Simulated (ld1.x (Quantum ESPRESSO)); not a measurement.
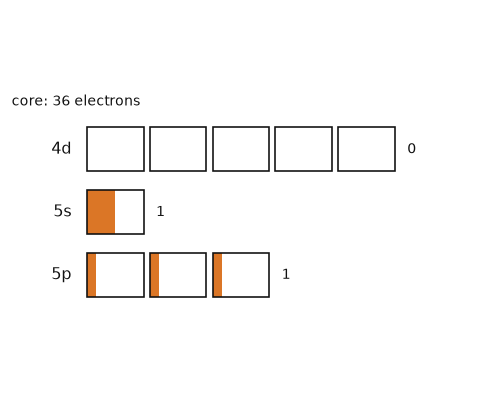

Fig. 1: The valence shells of the reference configuration: a box for each of the 2l + 1 orbitals, shaded by the share of the shell that is filled, with the electron count at the right.

# Run report: Sr, pseudopotential generation

System: strontium (Sr, Z = 38), core [Kr], reference valence 4d0 5s1 5p1, valence charge 2.
Method: ultrasoft potential, PBE, scalar-relativistic, made with ld1.x (Quantum ESPRESSO) 7.5.

## Outcome

| quantity | value |
| --- | --- |
| outcome | ended with an error |
| hardware | 1 CPU thread, shared host |
| wall time | 0.92 s |

## Diagnosis

The generator stopped with the message “run_pseudo: Errors in PS-KS equation”. In words: the pseudo-atom solver did not find the valence states with the expected number of nodes, which is the usual sign of a ghost state.

## The input
```
 &input
   title='Sr', zed=38., rel=1, dft='PBE', iswitch=3,
   config='[Kr] 4d0 4f-2 5s1 5p1',
   nld=4, rlderiv=4.35, eminld=-2.0, emaxld=5.0, deld=0.02
 /
 &inputp
   pseudotype=3, tm=.true., lloc=-1, rcloc=3.70,
   nlcc=.false.,
   which_augfun='PSQ', rmatch_augfun_nc=.true.,
   file_pseudopw='Sr.UPF', file_wfcaegen='ae.wfc', file_wfcncgen='nc.wfc', file_beta='beta', file_chi='chi', file_wfcusgen='us.wfc'
 /
8
5S  1  0   1.00   0.00  2.80  3.70  0.0
5S  1  0   0.00   0.75  2.80  3.70  0.0
5P  2  1   1.00   0.00  3.80  4.00  0.0
5P  2  1   0.00   0.65  3.80  4.00  0.0
4D  3  2   0.00   0.00  2.90  3.70  0.0
4D  3  2   0.00   1.75  2.90  3.70  0.0
4F  4  3  -2.00   0.45  3.00  3.65  0.0
4F  4  3  -2.00   3.15  3.00  3.65  0.0
 &test
   configts(1)='4d0 5s1 5p1'
 /
```

Command:
```bash
ld1.x < Sr.in > Sr.out
```

## The program's output
```
     Program LD1 v.7.5
     --------------------------- All-electron run ----------------------------

     Sr
     scalar relativistic calculation

     atomic number is 38.00
     dft =PBE   lsd =0 sic =0 latt =0  beta=0.20 tr2=1.0E-14
     Exchange-correlation= PBE
                           (   1   4   3   4   0   0   0)
     mesh =1221 r(mesh) = 100.72700 a.u. xmin = -7.00 dx = 0.01250
     1 Ry =  13.60569312 eV, c = 137.03599908

     n l     nl                  e(Ry)          e(Ha)          e(eV)
     1 0     1S 1( 2.00)     -1171.4780      -585.7390    -15938.7706
     2 0     2S 1( 2.00)      -158.7116       -79.3558     -2159.3809
     2 1     2P 1( 6.00)      -141.0324       -70.5162     -1918.8432
     3 0     3S 1( 2.00)       -24.6317       -12.3159      -335.1320
     3 1     3P 1( 6.00)       -18.9263        -9.4631      -257.5054
     4 0     4S 1( 2.00)        -3.1034        -1.5517       -42.2236
     4 1     4P 1( 6.00)        -1.7726        -0.8863       -24.1178
     3 2     3D 1(10.00)        -9.5083        -4.7541      -129.3666
     4 2     4D 1( 0.00)        -0.1595        -0.0798        -2.1706
     5 0     5S 1( 1.00)        -0.3073        -0.1536        -4.1805
     5 1     5P 1( 1.00)        -0.1342        -0.0671        -1.8254

     final scf error:  7.1E-15 reached in  33 iterations

     Etot =   -6358.821266 Ry,   -3179.410633 Ha,  -86516.170764 eV

     Ekin =    6520.884977 Ry,    3260.442488 Ha,   88721.159886 eV
     Encl =  -15310.416009 Ry,   -7655.208005 Ha, -208308.821808 eV
     Eh   =    2640.479080 Ry,    1320.239540 Ha,   35925.548056 eV
     Exc  =    -209.769313 Ry,    -104.884656 Ha,   -2854.056897 eV

     normalization and overlap integrals

     s(1S/1S) =  1.000000  <r> =   0.0392  <r2> =    0.0021  r(max) =   0.0257
     s(2S/2S) =  1.000000  <r> =   0.1725  <r2> =    0.0351  r(max) =   0.1459
     s(2P/2P) =  1.000000  <r> =   0.1504  <r2> =    0.0277  r(max) =   0.1165
     s(3S/3S) =  1.000000  <r> =   0.4920  <r2> =    0.2779  r(max) =   0.4382
     s(3P/3P) =  1.000000  <r> =   0.4985  <r2> =    0.2901  r(max) =   0.4328
     s(4S/4S) =  1.000000  <r> =   1.3560  <r2> =    2.0896  r(max) =   1.1911
     s(4P/4P) =  1.000000  <r> =   1.5627  <r2> =    2.8134  r(max) =   1.3330
     s(3D/3D) =  1.000000  <r> =   0.4983  <r2> =    0.3027  r(max) =   0.3772
     s(4D/4D) =  1.000000  <r> =   3.2213  <r2> =   13.2946  r(max) =   2.0389
     s(5S/5S) =  1.000000  <r> =   4.2481  <r2> =   20.5349  r(max) =   3.6234
     s(5P/5P) =  1.000000  <r> =   5.6742  <r2> =   36.8522  r(max) =   4.7703

     ------------------------ End of All-electron run ------------------------

     --------------------- Generating US pseudopotential ---------------------

      Generating local potential from pseudized AE potential:
      Matching radius rcloc =   3.7000

      Local pseudo, rcloc= 3.715 Estimated cut-off energy=     4.53 Ry
      Wfc-us  5S rcutus= 3.715  Estimated cut-off energy=     8.96 Ry
      Wfc-us  5S rcutus= 3.715  Estimated cut-off energy=     5.62 Ry
      Wfc-us  5P rcutus= 4.004  Estimated cut-off energy=     4.48 Ry
      Wfc-us  5P rcutus= 4.004  Estimated cut-off energy=     5.94 Ry
      Wfc-us  4D rcutus= 3.715  Estimated cut-off energy=     8.29 Ry
      Wfc-us  4D rcutus= 3.715  Estimated cut-off energy=     8.82 Ry
      Wfc-us  4F rcutus= 3.623  Estimated cut-off energy=    11.07 Ry
      Wfc-us  4F rcutus= 3.623  Estimated cut-off energy=    11.56 Ry

      Problem with multipole  5  2:  8  3 l3=  5     -0.0000113
      Problem with multipole  6  2:  8  3 l3=  5      0.0000112
      Problem with multipole  7  3:  8  3 l3=  6      0.0000224
      Problem with multipole  8  3:  8  3 l3=  6     -0.0000411

     Q pseudized with Bessel functions
     Expected ecutrho=      62.5361 due to l1=  3   l2=  3

       Warning: n=1, l=0 expected 0 nodes, found 1
       Setting wfc to zero for this iteration
       (This warning will only be printed once per wavefunction)

       Zero norm: self consistency problem; state:  2 (l=  0, j=0.0)

     ------------------- End of pseudopotential generation -------------------

     --------------------------- All-electron run ----------------------------

     Sr
     scalar relativistic calculation

     atomic number is 38.00
     dft =PBE   lsd =0 sic =0 latt =0  beta=0.20 tr2=1.0E-14
     Exchange-correlation= PBE
                           (   1   4   3   4   0   0   0)
     mesh =1221 r(mesh) = 100.72700 a.u. xmin = -7.00 dx = 0.01250
     1 Ry =  13.60569312 eV, c = 137.03599908

     n l     nl                  e(Ry)          e(Ha)          e(eV)
     1 0     1S 1( 2.00)     -1171.4780      -585.7390    -15938.7706
     2 0     2S 1( 2.00)      -158.7116       -79.3558     -2159.3809
     2 1     2P 1( 6.00)      -141.0324       -70.5162     -1918.8432
     3 0     3S 1( 2.00)       -24.6317       -12.3159      -335.1320
     3 1     3P 1( 6.00)       -18.9263        -9.4631      -257.5054
     4 0     4S 1( 2.00)        -3.1034        -1.5517       -42.2236
     4 1     4P 1( 6.00)        -1.7726        -0.8863       -24.1178
     3 2     3D 1(10.00)        -9.5083        -4.7541      -129.3666
     4 2     4D 1( 0.00)        -0.1595        -0.0798        -2.1706
     5 0     5S 1( 1.00)        -0.3073        -0.1536        -4.1805
     5 1     5P 1( 1.00)        -0.1342        -0.0671        -1.8254

     final scf error:  7.1E-15 reached in  33 iterations

     Etot =   -6358.821266 Ry,   -3179.410633 Ha,  -86516.170764 eV

     Ekin =    6520.884977 Ry,    3260.442488 Ha,   88721.159886 eV
     Encl =  -15310.416009 Ry,   -7655.208005 Ha, -208308.821808 eV
     Eh   =    2640.479080 Ry,    1320.239540 Ha,   35925.548056 eV
     Exc  =    -209.769313 Ry,    -104.884656 Ha,   -2854.056897 eV

     normalization and overlap integrals

     s(1S/1S) =  1.000000  <r> =   0.0392  <r2> =    0.0021  r(max) =   0.0257
     s(2S/2S) =  1.000000  <r> =   0.1725  <r2> =    0.0351  r(max) =   0.1459
     s(2P/2P) =  1.000000  <r> =   0.1504  <r2> =    0.0277  r(max) =   0.1165
     s(3S/3S) =  1.000000  <r> =   0.4920  <r2> =    0.2779  r(max) =   0.4382
     s(3P/3P) =  1.000000  <r> =   0.4985  <r2> =    0.2901  r(max) =   0.4328
     s(4S/4S) =  1.000000  <r> =   1.3560  <r2> =    2.0896  r(max) =   1.1911
     s(4P/4P) =  1.000000  <r> =   1.5627  <r2> =    2.8134  r(max) =   1.3330
     s(3D/3D) =  1.000000  <r> =   0.4983  <r2> =    0.3027  r(max) =   0.3772
     s(4D/4D) =  1.000000  <r> =   3.2213  <r2> =   13.2946  r(max) =   2.0389
     s(5S/5S) =  1.000000  <r> =   4.2481  <r2> =   20.5349  r(max) =   3.6234
     s(5P/5P) =  1.000000  <r> =   5.6742  <r2> =   36.8522  r(max) =   4.7703

     ------------------------ End of All-electron run ------------------------

     Computing logarithmic derivative in   4.34351
       Zero norm: self consistency problem; state:  2 (l=  0, j=0.0)
       Zero norm: self consistency problem; state:  2 (l=  0, j=0.0)
       Zero norm: self consistency problem; state:  2 (l=  0, j=0.0)
       Zero norm: self consistency problem; state:  2 (l=  0, j=0.0)
       Zero norm: self consistency problem; state:  2 (l=  0, j=0.0)
       Zero norm: self consistency problem; state:  2 (l=  0, j=0.0)
       Zero norm: self consistency problem; state:  2 (l=  0, j=0.0)
       Zero norm: self consistency problem; state:  2 (l=  0, j=0.0)
       Zero norm: self consistency problem; state:  2 (l=  0, j=0.0)
       Zero norm: self consistency problem; state:  2 (l=  0, j=0.0)
       Zero norm: self consistency problem; state:  2 (l=  0, j=0.0)
       Zero norm: self consistency problem; state:  2 (l=  0, j=0.0)
       Zero norm: self consistency problem; state:  2 (l=  0, j=0.0)
       Zero norm: self consistency problem; state:  2 (l=  0, j=0.0)
       Zero norm: self consistency problem; state:  2 (l=  0, j=0.0)
       Zero norm: self consistency problem; state:  2 (l=  0, j=0.0)
       Zero norm: self consistency problem; state:  2 (l=  0, j=0.0)
       Zero norm: self consistency problem; state:  2 (l=  0, j=0.0)
       Zero norm: self consistency problem; state:  2 (l=  0, j=0.0)
       Zero norm: self consistency problem; state:  2 (l=  0, j=0.0)
       Zero norm: self consistency problem; state:  2 (l=  0, j=0.0)
       Zero norm: self consistency problem; state:  2 (l=  0, j=0.0)
       Zero norm: self consistency problem; state:  2 (l=  0, j=0.0)
       Zero norm: self consistency problem; state:  2 (l=  0, j=0.0)
       Zero norm: self consistency problem; state:  2 (l=  0, j=0.0)
       Zero norm: self consistency problem; state:  2 (l=  0, j=0.0)
       Zero norm: self consistency problem; state:  2 (l=  0, j=0.0)
       Zero norm: self consistency problem; state:  2 (l=  0, j=0.0)
       Zero norm: self consistency problem; state:  2 (l=  0, j=0.0)
       Zero norm: self consistency problem; state:  2 (l=  0, j=0.0)
       Zero norm: self consistency problem; state:  2 (l=  0, j=0.0)
       Zero norm: self consistency problem; state:  2 (l=  0, j=0.0)
       Zero norm: self consistency problem; state:  2 (l=  0, j=0.0)
       Zero norm: self consistency problem; state:  2 (l=  0, j=0.0)
       Zero norm: self consistency problem; state:  2 (l=  0, j=0.0)
       Zero norm: self consistency problem; state:  2 (l=  0, j=0.0)
       Zero norm: self consistency problem; state:  2 (l=  0, j=0.0)
       Zero norm: self consistency problem; state:  2 (l=  0, j=0.0)
       Zero norm: self consistency problem; state:  2 (l=  0, j=0.0)
       Zero norm: self consistency problem; state:  2 (l=  0, j=0.0)
       Zero norm: self consistency problem; state:  2 (l=  0, j=0.0)
       Zero norm: self consistency problem; state:  2 (l=  0, j=0.0)
       Zero norm: self consistency problem; state:  2 (l=  0, j=0.0)
       Zero norm: self consistency problem; state:  2 (l=  0, j=0.0)
       Zero norm: self consistency problem; state:  2 (l=  0, j=0.0)
       Zero norm: self consistency problem; state:  2 (l=  0, j=0.0)
       Zero norm: self consistency problem; state:  2 (l=  0, j=0.0)
       Zero norm: self consistency problem; state:  2 (l=  0, j=0.0)
       Zero norm: self consistency problem; state:  2 (l=  0, j=0.0)
       Zero norm: self consistency problem; state:  2 (l=  0, j=0.0)
       Zero norm: self consistency problem; state:  2 (l=  0, j=0.0)
       Zero norm: self consistency problem; state:  2 (l=  0, j=0.0)
       Zero norm: self consistency problem; state:  2 (l=  0, j=0.0)
       Zero norm: self consistency problem; state:  2 (l=  0, j=0.0)
       Zero norm: self consistency problem; state:  2 (l=  0, j=0.0)
       Zero norm: self consistency problem; state:  2 (l=  0, j=0.0)
       Zero norm: self consistency problem; state:  2 (l=  0, j=0.0)
       Zero norm: self consistency problem; state:  2 (l=  0, j=0.0)
       Zero norm: self consistency problem; state:  2 (l=  0, j=0.0)
       Zero norm: self consistency problem; state:  2 (l=  0, j=0.0)
       Zero norm: self consistency problem; state:  2 (l=  0, j=0.0)
       Zero norm: self consistency problem; state:  2 (l=  0, j=0.0)
       Zero norm: self consistency problem; state:  2 (l=  0, j=0.0)
       Zero norm: self consistency problem; state:  2 (l=  0, j=0.0)
       Zero norm: self consistency problem; state:  2 (l=  0, j=0.0)
       Zero norm: self consistency problem; state:  2 (l=  0, j=0.0)
       Zero norm: self consistency problem; state:  2 (l=  0, j=0.0)
       Zero norm: self consistency problem; state:  2 (l=  0, j=0.0)
       Zero norm: self consistency problem; state:  2 (l=  0, j=0.0)
       Zero norm: self consistency problem; state:  2 (l=  0, j=0.0)
       Zero norm: self consistency problem; state:  2 (l=  0, j=0.0)
       Zero norm: self consistency problem; state:  2 (l=  0, j=0.0)

 %%%%%%%%%%%%%%%%%%%%%%%%%%%%%%%%%%%%%%%%%%%%%%%%%%%%%%%%%%%%%%%%%%%%%%%%%%%%%%
     Error in routine run_pseudo (1):
     Errors in PS-KS equation
 %%%%%%%%%%%%%%%%%%%%%%%%%%%%%%%%%%%%%%%%%%%%%%%%%%%%%%%%%%%%%%%%%%%%%%%%%%%%%%

     stopping ...
```

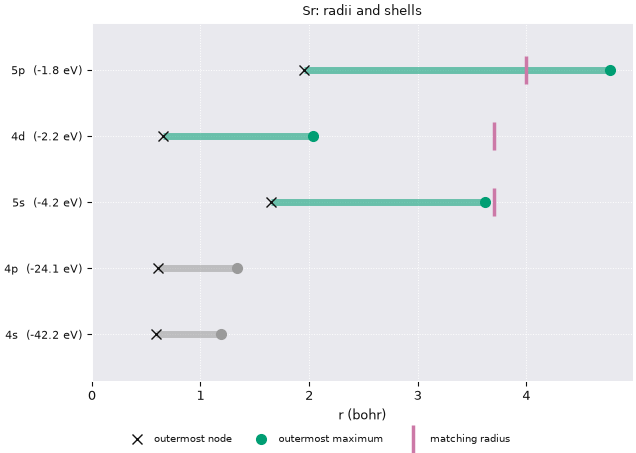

Fig. 2: Outer shells of the all-electron reference atom: each bar runs from the outermost node (or the nucleus) to the outermost maximum of u(r); the tick is the radius chosen for the pseudo-wave. Shells without a tick have no pseudo-wave of their own. Levels, nodes and maxima are from ld1.x, scalar-relativistic.

- Radii against the shells: 5s: 3.70 bohr, outside the maximum; 4d: 3.70 bohr, outside the maximum; 5p: 4.00 bohr, between node and maximum.
